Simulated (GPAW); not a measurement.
# 1T-TaS2 monolayer: work function by functional and basis, part 2 of 2

How far do functional and basis move the work function of 1T-TaS2 monolayer?

GPAW 26.7.0; GPAW, PAW setups; layer in a repeated cell with vacuum, relaxation of atoms and in-plane cell (the session's first sound run).

So far, upper work function (eV): step 3 (the slab's potential, PBE, GPAW) 5.16; step 4 (revPBE) 5.06; step 5 (GPAW, PAW setups) 5.49.

## Step 6: Self-consistent run: xc = "RPBE"

Level of this step: GPAW, PAW setups; slab in vacuum (GPAW).

The same geometry under RPBE, to see how far the functional moves the levels against the vacuum.

Input file run.py:

```python
import json
import numpy as np
from ase import Atoms
from gpaw import GPAW, PW

slab = Atoms(
    ['S', 'Ta', 'S'],
    positions=[
        [1.68968, 0.97553, 7.00000],
        [0.00000, -0.00000, 8.53586],
        [-0.00000, 1.95107, 10.07171]],
    cell=[[3.37936, 0.0, 0.0], [-1.68968, 2.92661, 0.0], [0.0, 0.0, 17.0717]],
    pbc=[True, True, False])

slab.calc = GPAW(mode=PW(400), xc='RPBE', kpts={'size': (9, 9, 1), 'gamma': True},
                 occupations={'name': 'fermi-dirac', 'width': 0.05}, nbands='160%',
                 convergence={'density': 1e-05}, maxiter=200,
                 poissonsolver={'dipolelayer': 'xy'},
                 symmetry={'tolerance': 1e-3}, txt='slab.txt')
result = {}
energy = slab.get_potential_energy()
fermi = slab.calc.get_fermi_level()
v = slab.calc.get_electrostatic_potential().mean((0, 1)) - fermi
n = slab.calc.get_pseudo_density().mean((0, 1))
L = slab.cell[2, 2]
z = np.arange(len(v)) * L / len(v)
low, high = slab.positions[:, 2].min(), slab.positions[:, 2].max()
below, above = np.interp([low - 4.8, high + 4.8], z, v)
slopes = [np.interp(x, z, np.gradient(v, z)) for x in (low - 4.8, high + 4.8)]
eps = np.array([[slab.calc.get_eigenvalues(k, s) for k in range(len(slab.calc.get_ibz_k_points()))]
                for s in range(slab.calc.get_number_of_spins())]) - fermi
top, bottom = eps[eps < 0].max(), eps[eps > 0].min()
dipole = slab.get_dipole_moment()[2]
print(f'energy {energy:.4f} eV, Fermi level {fermi:.4f} eV, dipole {dipole:.5f} e A')
print(f'potential 4.8 A off the faces, from the Fermi level: lower {below:.4f} eV, upper {above:.4f} eV')
print(f'slope of the potential there: lower {slopes[0]:.5f}, upper {slopes[1]:.5f} eV/A')
print(f'nearest levels on the mesh: {top:.4f} and {bottom:.4f} eV')
print('magnetic moment', round(slab.get_magnetic_moment(), 3))
result.update(energy=energy, fermi=fermi, dipole=dipole, below=below, above=above, slopes=slopes, edges=[top, bottom],
              z=z.tolist(), v=v.tolist(), n=n.tolist(), positions=slab.positions.tolist(),
              forces=slab.get_forces(apply_constraint=False).tolist(), moments=slab.get_magnetic_moments().tolist())
json.dump(result, open('result.json', 'w'))
```

Launch:

```bash
> OMP_NUM_THREADS=1 OPENBLAS_NUM_THREADS=1 python run.py
```

Log:

```text
energy -20.0569 eV, Fermi level -0.6175 eV, dipole 0.00013 e A
potential 4.8 A off the faces, from the Fermi level: lower 5.0664 eV, upper 5.0639 eV
slope of the potential there: lower -0.00007, upper 0.00006 eV/A
nearest levels on the mesh: -0.1968 and 0.0279 eV
magnetic moment 0.0
```

The job ended after 15 s (1 thread of Arm Neoverse V1, shared host; peak memory 0.17 GiB).

Numbers from this step:

* levels nearest the Fermi level on the mesh: -0.1968, 0.02788 eV from the Fermi level
* upper work function: 5.064 eV
* lower work function: 5.066 eV

The upper face's work function is 5.064 eV, against 5.159 eV in the first plane-wave PBE run at this geometry.

## Step 7: OptPBE vdW: xc = "optPBE-vdW"

The same geometry under optPBE-vdW, to see how far the functional moves the levels against the vacuum (the van der Waals functionals take revPBE setups).

Edit run.py of step 6 so:

```diff
@@ -14,3 +14,3 @@
 
-slab.calc = GPAW(mode=PW(400), xc='RPBE', kpts={'size': (9, 9, 1), 'gamma': True},
+slab.calc = GPAW(mode=PW(400), xc='optPBE-vdW', kpts={'size': (9, 9, 1), 'gamma': True},
                  occupations={'name': 'fermi-dirac', 'width': 0.05}, nbands='160%',
```

Log:

```text
energy -49.0108 eV, Fermi level -0.8691 eV, dipole 0.00013 e A
potential 4.8 A off the faces, from the Fermi level: lower 5.3789 eV, upper 5.3764 eV
slope of the potential there: lower -0.00008, upper 0.00008 eV/A
nearest levels on the mesh: -0.1873 and 0.0281 eV
magnetic moment 0.0
```

The job ended after 23 s (1 thread; peak memory 0.28 GiB).

Numbers from this step:

```
dipole along the normal                    : 1.28e-4 e·Å
levels nearest the Fermi level on the mesh : -0.1873, 0.02806 eV from the Fermi level
upper work function                        : 5.376 eV
lower work function                        : 5.379 eV
```

The upper face's work function is 5.376 eV, against 5.159 eV in the first plane-wave PBE run at this geometry.

## Step 8: Self-consistent run: xc = "LDA"

The same geometry under LDA, to see how far the functional moves the levels against the vacuum.

Edit run.py of step 7 so:

```diff
@@ -14,3 +14,3 @@
 
-slab.calc = GPAW(mode=PW(400), xc='optPBE-vdW', kpts={'size': (9, 9, 1), 'gamma': True},
+slab.calc = GPAW(mode=PW(400), xc='LDA', kpts={'size': (9, 9, 1), 'gamma': True},
                  occupations={'name': 'fermi-dirac', 'width': 0.05}, nbands='160%',
```

Log:

```text
energy -23.3498 eV, Fermi level -0.9874 eV, dipole 0.00013 e A
potential 4.8 A off the faces, from the Fermi level: lower 5.4220 eV, upper 5.4195 eV
slope of the potential there: lower -0.00006, upper 0.00006 eV/A
nearest levels on the mesh: -0.1781 and 0.0276 eV
magnetic moment 0.0
```

The job ended after 14 s (1 thread; peak memory 0.16 GiB).

Numbers from this step:

```yaml
dipole_along_the_normal: 1.29e-4 e·Å
levels_nearest_the_fermi_level_on_the_mesh: -0.1781, 0.02760 eV from the Fermi level
upper_work_function: 5.420 eV
lower_work_function: 5.422 eV
```

Electrostatic potential energy of an electron (without an applied field's), less the Fermi level, planar mean against z:

```
z (Å)  electrostatic potential energy of an electron (without an applied field's), less the Fermi level, planar mean (eV)
    0                                                                                                                5.42
    1                                                                                                                5.42
    2                                                                                                                5.42
    3                                                                                                                5.42
    4                                                                                                                5.42
    5                                                                                                                5.35
    6                                                                                                                3.49
    7                                                                                                               -16.1
    8                                                                                                               -10.4
    9                                                                                                               -12.2
   10                                                                                                               -15.9
   11                                                                                                                3.01
   12                                                                                                                5.32
   13                                                                                                                5.42
   14                                                                                                                5.42
   15                                                                                                                5.42
   16                                                                                                                5.42
```

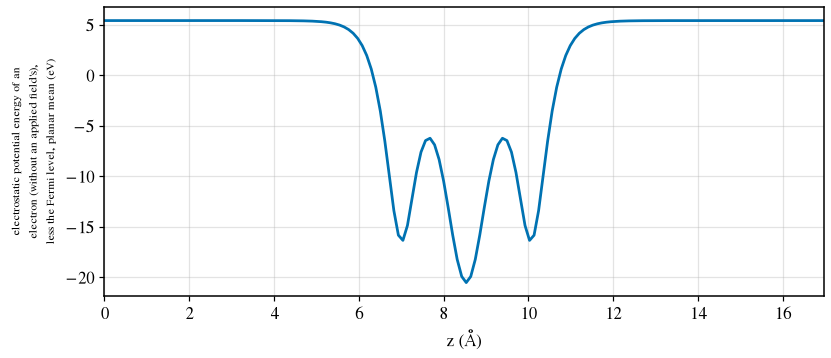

Electrostatic potential energy of an electron (without an applied field's), less the Fermi level, planar mean, plotted against z.

The upper face's work function is 5.420 eV, against 5.159 eV in the first plane-wave PBE run at this geometry.

## Step 9: Real-space grid: mode = "fd"

A real-space grid is a second complete basis, so it checks the plane-wave result.

Edit run.py of step 8 so:

```diff
@@ -3,3 +3,3 @@
 from ase import Atoms
-from gpaw import GPAW, PW
+from gpaw import GPAW
 
@@ -14,3 +14,3 @@
 
-slab.calc = GPAW(mode=PW(400), xc='LDA', kpts={'size': (9, 9, 1), 'gamma': True},
+slab.calc = GPAW(mode='fd', h=0.18, xc='PBE', kpts={'size': (9, 9, 1), 'gamma': True},
                  occupations={'name': 'fermi-dirac', 'width': 0.05}, nbands='160%',
```

Log:

```text
energy -21.0932 eV, Fermi level -5.1597 eV, dipole 0.00014 e A
potential 4.8 A off the faces, from the Fermi level: lower 5.1610 eV, upper 5.1585 eV
slope of the potential there: lower -0.00005, upper 0.00005 eV/A
nearest levels on the mesh: -0.1926 and 0.0277 eV
magnetic moment 0.0
```

It took 43 s on 1 thread; peak memory 0.33 GiB.

Numbers from this step:

```yaml
dipole_along_the_normal: 1.37e-4 e·Å
levels_nearest_the_fermi_level_on_the_mesh: -0.1926, 0.02770 eV from the Fermi level
upper_work_function: 5.158 eV
lower_work_function: 5.161 eV
```

Table of electrostatic potential energy of an electron (without an applied field's), less the Fermi level, planar mean by z:

```
z (Å)  electrostatic potential energy of an electron (without an applied field's), less the Fermi level, planar mean (eV)
    0                                                                                                                5.16
    2                                                                                                                5.16
    4                                                                                                                5.16
    6                                                                                                                3.26
    8                                                                                                               -10.8
   10                                                                                                               -16.2
   12                                                                                                                5.06
   14                                                                                                                5.16
   16                                                                                                                5.16
```

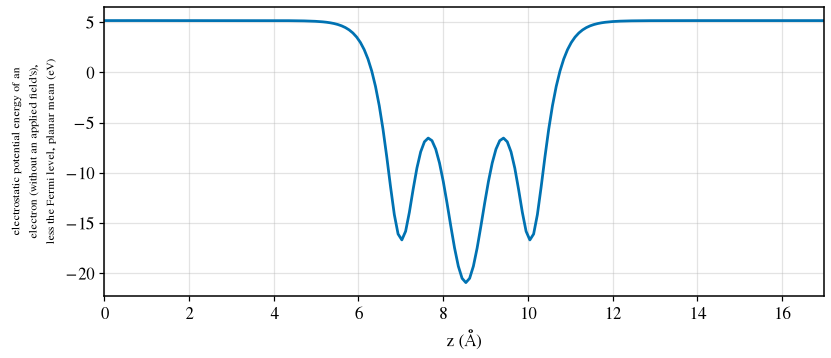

Electrostatic potential energy of an electron (without an applied field's), less the Fermi level, planar mean against z.

The upper face's work function is 5.158 eV, against 5.159 eV in the first plane-wave PBE run at this geometry.

## Step 10: Atomic orbitals: mode = "lcao"

Atom-centred orbitals end a few angstrom from the surface, which tests how much the density's tail matters.

Edit run.py of step 9 so:

```diff
@@ -14,4 +14,4 @@
 
-slab.calc = GPAW(mode='fd', h=0.18, xc='PBE', kpts={'size': (9, 9, 1), 'gamma': True},
-                 occupations={'name': 'fermi-dirac', 'width': 0.05}, nbands='160%',
+slab.calc = GPAW(mode='lcao', basis='dzp', h=0.18, xc='PBE', kpts={'size': (9, 9, 1), 'gamma': True},
+                 occupations={'name': 'fermi-dirac', 'width': 0.05}, nbands='120%',
                  convergence={'density': 1e-05}, maxiter=200,
```

Log:

```text
energy -20.3163 eV, Fermi level -5.1607 eV, dipole 0.00014 e A
potential 4.8 A off the faces, from the Fermi level: lower 5.1619 eV, upper 5.1594 eV
slope of the potential there: lower -0.00000, upper 0.00000 eV/A
nearest levels on the mesh: -0.1866 and 0.0285 eV
magnetic moment 0.0
```

It took 46 s on 1 thread; peak memory 0.24 GiB.

This step gave:

```yaml
levels_nearest_the_fermi_level_on_the_mesh: -0.1866, 0.02852 eV from the Fermi level
upper_work_function: 5.159 eV
lower_work_function: 5.162 eV
```

The upper face's work function is 5.159 eV, against 5.159 eV in the first plane-wave PBE run at this geometry.

## Step 11: All levels side by side

Times are for 1 thread of Arm Neoverse V1, shared host. The series side by side:

```
no.         run  upper work function (eV)  lower work function (eV)  time  memory (GiB)
  1          pw                     5.159                     5.162  16 s          0.17
  2      revPBE                     5.062                     5.065  14 s          0.17
  3     vdW DF2                     5.487                     5.490  23 s          0.28
  4        RPBE                     5.064                     5.066  15 s          0.17
  5  optPBE vdW                     5.376                     5.379  23 s          0.28
  6         LDA                     5.420                     5.422  14 s          0.16
  7          fd                     5.158                     5.161  43 s          0.33
  8        lcao                     5.159                     5.162  46 s          0.24
```

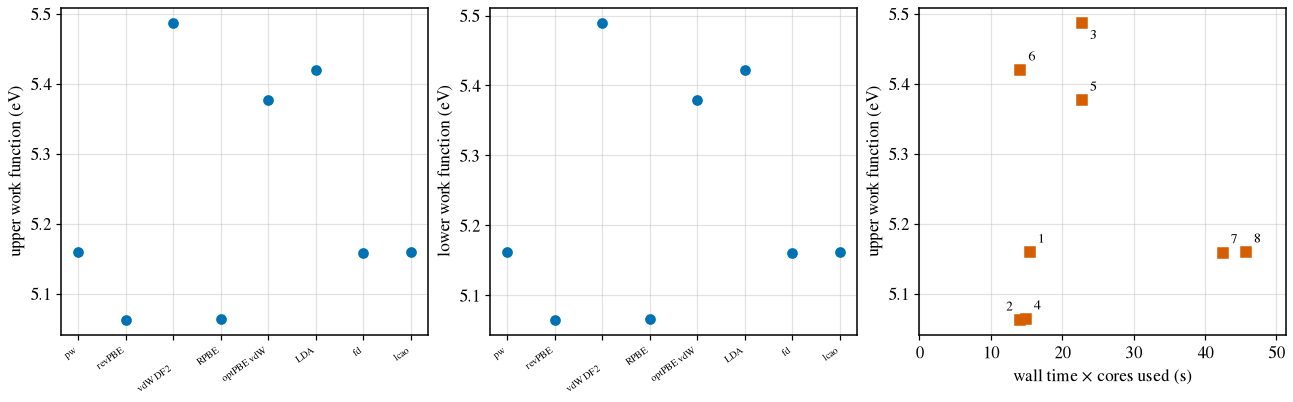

The series as plots; the last panel sets the first result against cost, with the runs numbered as in the table.

## Step 12: Side by side

Results and costs are gathered.

This step: comparison of work functions, dipole and cost (GPAW 26.7.0).

Ladder, by row:

```
      step  code  work function, upper (eV)  work function, lower (eV)  dipole (e Å)  wall time (s)  peak memory (GiB)  threads
        pw  GPAW                      5.159                      5.162       1.29e-4          15.55               0.17        1
    revPBE  GPAW                      5.062                      5.065       1.29e-4          14.16               0.17        1
   vdW-DF2  GPAW                      5.487                       5.49       1.29e-4           22.8               0.28        1
      RPBE  GPAW                      5.064                      5.066       1.29e-4          14.88               0.17        1
optPBE-vdW  GPAW                      5.376                      5.379       1.28e-4          22.84               0.28        1
       LDA  GPAW                       5.42                      5.422       1.29e-4          14.16               0.16        1
        fd  GPAW                      5.158                      5.161       1.37e-4          42.56               0.33        1
      lcao  GPAW                      5.159                      5.162       1.37e-4          45.79               0.24        1
```

## Step 13: A changed run

One more run, with changed settings.

This step: GPAW, PAW setups; slab in vacuum (GPAW 26.7.0).

Edit run.py of step 10 so:

```diff
@@ -3,3 +3,3 @@
 from ase import Atoms
-from gpaw import GPAW
+from gpaw import GPAW, PW
 
@@ -12,7 +12,7 @@
     cell=[[3.37936, 0.0, 0.0], [-1.68968, 2.92661, 0.0], [0.0, 0.0, 17.0717]],
-    pbc=[True, True, False])
+    pbc=[True, True, True])
 
-slab.calc = GPAW(mode='lcao', basis='dzp', h=0.18, xc='PBE', kpts={'size': (9, 9, 1), 'gamma': True},
-                 occupations={'name': 'fermi-dirac', 'width': 0.05}, nbands='120%',
-                 convergence={'density': 1e-05}, maxiter=200,
+slab.calc = GPAW(mode=PW(400), xc='PBE', kpts={'size': (9, 9, 1), 'gamma': True},
+                 occupations={'name': 'fermi-dirac', 'width': 0.05}, nbands='160%',
+                 convergence={'density': 1e-05}, maxiter=100,
                  poissonsolver={'dipolelayer': 'xy'},
```

Log:

```text
AssertionError
```

The job ended after 0.98 s (1 thread; peak memory 0.13 GiB).

The program refused the input before any cycle.

The fault put into the input: a dipole layer in a cell that repeats along the normal (pbc_z = true).

## Step 14: What came out

| Property | Result |
| --- | --- |
| work function, both faces | 5.16 eV |
| dipole along the normal | 1.3e-4 e Å |

In words: With plane waves and PBE the work function is 5.16 eV on the upper face and 5.16 eV on the lower. Over the sound runs of the table the upper face's work function spans 5.062 (revPBE) to 5.487 eV (vdW-DF2). The cell holds an odd number of electrons, so without spin polarisation it must come out metallic and without a moment, whatever its true state. The layer's cell and atoms come from the relaxation; spin-orbit coupling and temperature are left out.

[Logs are printed without paths, hosts, clocks, repeated set-up lines and the standing remarks that a program may print on its own settings, such as how far it seeks lower states.]

[Hosts, paths, dates, database ids (printed as entryN), source tags and the programs' standing remarks are cut or masked in the printed files.]
